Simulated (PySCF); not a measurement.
**C$_{3}$H$_{8}$Si: geometry relaxation**

C$_{3}$H$_{8}$Si, SMILES C=[Si](C)C, computed with PBE0-D3(BJ)/def2-SVP geometry optimisation, gas phase (PySCF 2.14.0).

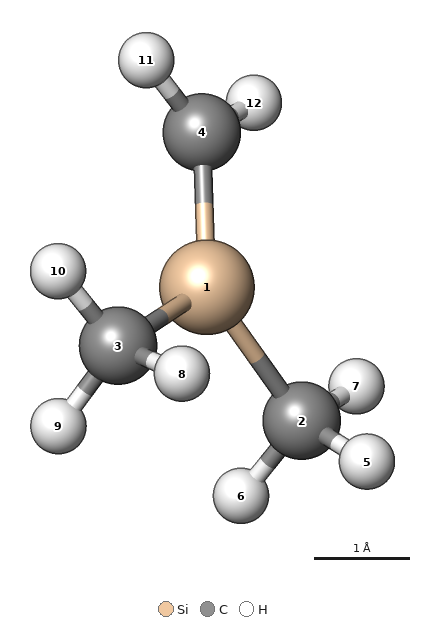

Figure 1. The starting structure (ball-and-stick view, seen at a tilt; atoms are numbered from 1 in the order of the input).

Key numbers

| quantity | value |
| --- | --- |
| outcome | converged |
| total energy | −408.150916 hartree |
| dipole moment | 1.89 D |
| point group | C1 |
| hardware | 1 CPU thread, shared host |
| wall time | 27 s |
| peak memory | 0.49 GiB |

The input
```
{"job": {"xc": "PBE0", "basis": "def2-SVP", "d3": "d3bj", "grid": 1, "kind": "geom"}, "charge": 0, "multiplicity": 1}
Si    -1.485261     0.119287     0.133202
C     -1.721384    -0.974196    -1.395351
C     -1.409909    -0.955869     1.691067
C     -1.352497     1.866580     0.118304
H     -0.929801    -1.714892    -1.489264
H     -2.670799    -1.504976    -1.364842
H     -1.712879    -0.365630    -2.293829
H     -0.533339    -1.600363     1.691355
H     -2.287690    -1.591080     1.791442
H     -1.354674    -0.324798     2.572196
H     -1.219544     2.440067     1.018332
H     -1.397933     2.442984    -0.788570
```

The first line tells a small driver script what to run in PySCF; the rest is the geometry in Å.

Launched with:
```bash
OMP_NUM_THREADS=1 python <driver script> task.json out
```

Log
```
step   0  E = -408.14730014  max force = 0.041186
step   1  E = -408.14993304  max force = 0.011007
step   2  E = -408.15056963  max force = 0.002601
step   3  E = -408.15076457  max force = 0.002147
step   4  E = -408.15085276  max force = 0.001319
step   5  E = -408.15090283  max force = 0.000502
step   6  E = -408.15091576  max force = 0.000300
optimisation converged
```

Trajectory as extended XYZ (Å, eV, eV/Å), 7 frames, from step=0 to step=6
```
12
Properties=species:S:1:pos:R:3:forces:R:3 step=0 energy=-11106.25374
Si   -1.4853    0.1193    0.1332    0.0468   0.5991   0.0128
C    -1.7214   -0.9742   -1.3954    0.1016   0.7098   0.4369
C    -1.4099   -0.9559    1.6911   -0.0018   0.6896  -0.4594
C    -1.3525    1.8666    0.1183   -0.1630  -2.1179   0.0012
H    -0.9298   -1.7149   -1.4893    0.3595  -0.2984   0.0739
H    -2.6708   -1.5050   -1.3648   -0.4078  -0.2185   0.1176
H    -1.7129   -0.3656   -2.2938   -0.0018   0.2986  -0.4622
H    -0.5333   -1.6004    1.6914    0.3864  -0.2744  -0.1033
H    -2.2877   -1.5911    1.7914   -0.3954  -0.2457  -0.0742
H    -1.3547   -0.3248    2.5722    0.0339   0.3048   0.4574
H    -1.2195    2.4401    1.0183    0.0788   0.2778   0.6332
H    -1.3979    2.4430   -0.7886   -0.0373   0.2750  -0.6338
12
Properties=species:S:1:pos:R:3:forces:R:3 step=1 energy=-11106.32538
Si   -1.4868    0.0600    0.1394   -0.1149   0.5660  -0.0707
C    -1.5521   -0.9310   -1.4478   -0.0703  -0.2206   0.1176
C    -1.2362   -0.9092    1.7215   -0.0923  -0.1682  -0.0911
C    -1.8153    1.7464    0.1474    0.4126  -0.2043   0.0505
H    -0.6874   -1.6054   -1.5544   -0.0093   0.0127   0.0142
H    -2.4612   -1.5569   -1.4485    0.0589  -0.0306  -0.0463
H    -1.5938   -0.2755   -2.3289    0.0079   0.0769   0.0528
H    -0.2974   -1.4862    1.7151   -0.0178   0.0157  -0.0310
H    -2.0648   -1.6273    1.8471    0.0647  -0.0135   0.0385
H    -1.2287   -0.2440    2.5966   -0.0012   0.0612  -0.0465
H    -1.7366    2.3329    1.0702   -0.1295  -0.0234  -0.0433
H    -1.9142    2.3326   -0.7733   -0.1089  -0.0719   0.0554
12
Properties=species:S:1:pos:R:3:forces:R:3 step=2 energy=-11106.34270
Si   -1.4824    0.1016    0.1389   -0.1140  -0.1178   0.0244
C    -1.5509   -0.9443   -1.4105   -0.0278   0.0554  -0.0617
C    -1.2413   -0.9231    1.6832   -0.0220   0.0532   0.0778
C    -1.7851    1.7815    0.1548    0.1337   0.0646  -0.0238
H    -0.6836   -1.6178   -1.4941    0.0189   0.0309   0.0190
H    -2.4557   -1.5748   -1.4063    0.0185   0.0094   0.0087
H    -1.5857   -0.3030   -2.3024   -0.0007  -0.0140  -0.0436
H    -0.3070   -1.5051    1.6499    0.0129   0.0174  -0.0176
H    -2.0705   -1.6402    1.8019    0.0152   0.0095  -0.0084
H    -1.2189   -0.2747    2.5706    0.0153  -0.0143   0.0355
H    -1.7633    2.3864    1.0667   -0.0156  -0.0721   0.0159
H    -1.9299    2.3501   -0.7684   -0.0345  -0.0220  -0.0261
12
Properties=species:S:1:pos:R:3:forces:R:3 step=3 energy=-11106.34801
Si   -1.4911    0.0881    0.1380   -0.0994  -0.1104   0.0051
C    -1.5557   -0.9403   -1.4239    0.0052   0.0088  -0.0082
C    -1.2437   -0.9156    1.6965    0.0029   0.0104   0.0096
C    -1.7735    1.7685    0.1512    0.0637   0.1089  -0.0166
H    -0.6838   -1.6075   -1.5070    0.0168   0.0066  -0.0030
H    -2.4567   -1.5750   -1.4297    0.0062  -0.0077   0.0023
H    -1.5873   -0.2919   -2.3116   -0.0013  -0.0049   0.0034
H    -0.3079   -1.4950    1.6606    0.0139   0.0011  -0.0005
H    -2.0693   -1.6335    1.8292    0.0043  -0.0044   0.0005
H    -1.2140   -0.2580    2.5775    0.0055  -0.0037  -0.0042
H    -1.7583    2.3579    1.0722   -0.0071  -0.0032   0.0117
H    -1.9328    2.3387   -0.7687   -0.0105  -0.0015   0.0000
12
Properties=species:S:1:pos:R:3:forces:R:3 step=4 energy=-11106.35041
Si   -1.5092    0.0825    0.1381   -0.0678   0.0070  -0.0029
C    -1.5605   -0.9417   -1.4273    0.0178  -0.0022   0.0093
C    -1.2472   -0.9140    1.6996    0.0119  -0.0016  -0.0155
C    -1.7644    1.7698    0.1494    0.0347  -0.0133  -0.0029
H    -0.6795   -1.5978   -1.5060    0.0067   0.0026  -0.0055
H    -2.4537   -1.5867   -1.4407    0.0013  -0.0128  -0.0011
H    -1.5919   -0.2912   -2.3136   -0.0078  -0.0002   0.0106
H    -0.3087   -1.4889    1.6551    0.0045   0.0010   0.0013
H    -2.0675   -1.6352    1.8444   -0.0002  -0.0070   0.0048
H    -1.2088   -0.2527    2.5773   -0.0031   0.0010  -0.0076
H    -1.7517    2.3505    1.0759   -0.0004   0.0201   0.0029
H    -1.9312    2.3420   -0.7678    0.0025   0.0054   0.0068
12
Properties=species:S:1:pos:R:3:forces:R:3 step=5 energy=-11106.35177
Si   -1.5328    0.0804    0.1391   -0.0035   0.0152   0.0019
C    -1.5662   -0.9440   -1.4265    0.0093   0.0011   0.0080
C    -1.2521   -0.9141    1.6984    0.0029  -0.0059  -0.0132
C    -1.7552    1.7726    0.1496    0.0006  -0.0258   0.0031
H    -0.6720   -1.5831   -1.5007    0.0003   0.0031  -0.0035
H    -2.4469   -1.6058   -1.4457    0.0017  -0.0100  -0.0003
H    -1.6034   -0.2931   -2.3120   -0.0122   0.0004   0.0038
H    -0.3095   -1.4818    1.6421   -0.0015   0.0017   0.0009
H    -2.0648   -1.6413    1.8550    0.0003  -0.0049   0.0048
H    -1.2058   -0.2512    2.5745   -0.0074   0.0014  -0.0021
H    -1.7421    2.3521    1.0771    0.0041   0.0135  -0.0043
H    -1.9235    2.3457   -0.7664    0.0054   0.0102   0.0009
12
Properties=species:S:1:pos:R:3:forces:R:3 step=6 energy=-11106.35212
Si   -1.5404    0.0804    0.1399    0.0154   0.0125   0.0047
C    -1.5685   -0.9447   -1.4251   -0.0028   0.0026   0.0021
C    -1.2543   -0.9151    1.6974   -0.0080  -0.0039  -0.0043
C    -1.7521    1.7739    0.1498   -0.0020  -0.0149  -0.0024
H    -0.6672   -1.5736   -1.5012    0.0014   0.0039  -0.0035
H    -2.4414   -1.6168   -1.4429    0.0034  -0.0064   0.0028
H    -1.6152   -0.2943   -2.3105   -0.0097   0.0000   0.0004
H    -0.3095   -1.4788    1.6382   -0.0002   0.0022   0.0008
H    -2.0633   -1.6459    1.8564    0.0016  -0.0019   0.0005
H    -1.2087   -0.2525    2.5738   -0.0047   0.0006   0.0007
H    -1.7363    2.3563    1.0755    0.0028   0.0021  -0.0018
H    -1.9174    2.3475   -0.7667    0.0028   0.0033  -0.0001
```

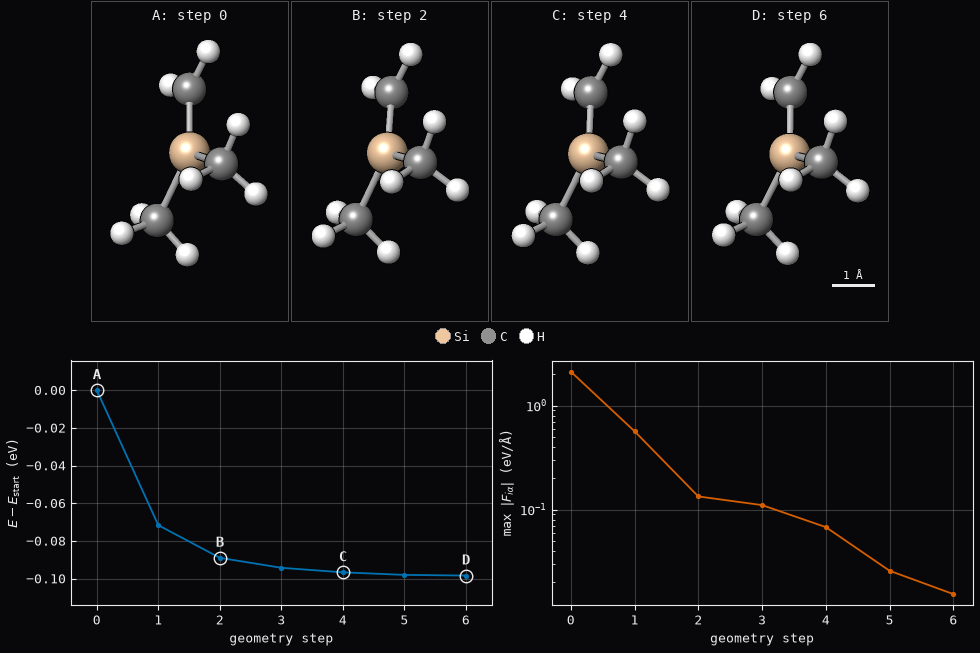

Figure 2. Frames of the relaxation (ball-and-stick view, seen at a tilt) above the curves, on which the letters mark them (steps are counted from 0).

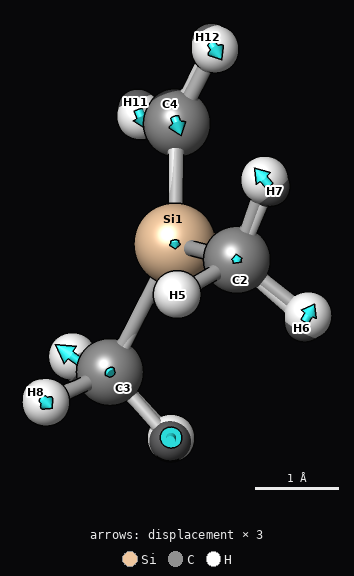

Figure 3. Start (faint) and end (solid) with the displacements as teal arrows, magnified 3 times (ball-and-stick view, seen at a tilt). The two geometries are laid on each other by the best rigid fit. Over 6 geometry steps the energy falls by 0.098 eV. The largest force component goes from 2.1 to 0.015 eV/Å. The largest moves after the best rigid fit, 0.13 Å, are those of H9 and H10. By element the largest moves are H 0.13 Å, C 0.09 Å, Si 0.04 Å. Among the contacts that change: Si1–C4 1.752 → 1.707 Å, Si1–C2 1.894 → 1.871 Å, C4–H11 1.075 → 1.094 Å, C2–H5 1.088 → 1.102 Å. Among the angles that change: C2–Si1–C3 109.9° → 114.0°, C2–Si1–C4 125.3° → 123.1°. (Atoms are counted from 1 in the order of the input.)

Hardware: one thread of Intel Xeon Platinum 8259CL. The machine was shared with other jobs.
